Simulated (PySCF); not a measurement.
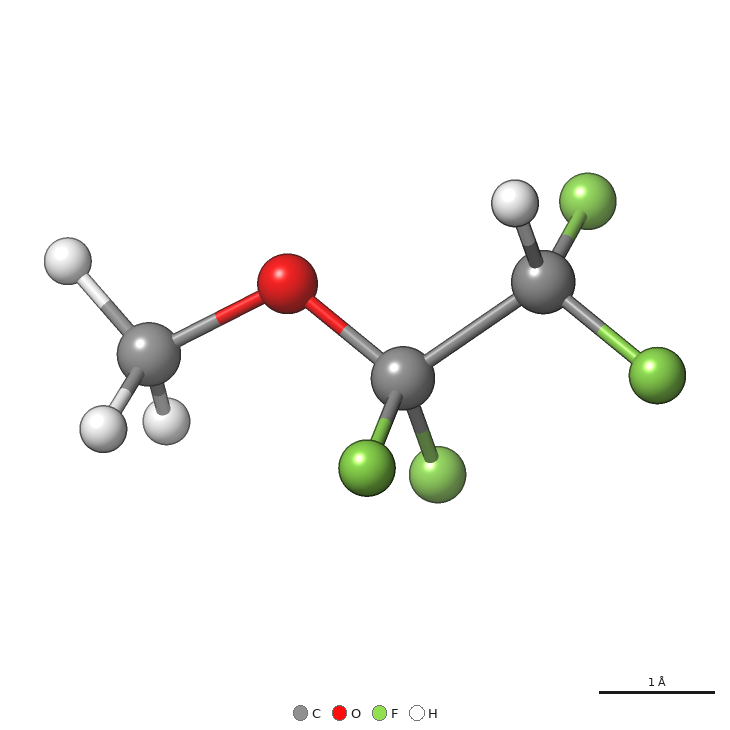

Simulated data, not a measurement (program: PySCF).

Ball-and-stick drawing of a structure.

> Count the atoms of each element.

C3H4F4O, 12 atoms: 3 carbon, 4 hydrogen, 4 fluorine and 1 oxygen.

> Describe its rings.

It has no ring.

The PBE0-D3(BJ)/def2-SVP geometry optimisation behind this (12 atoms in its input) needed 40 s of wall time on one thread (processor not recorded).
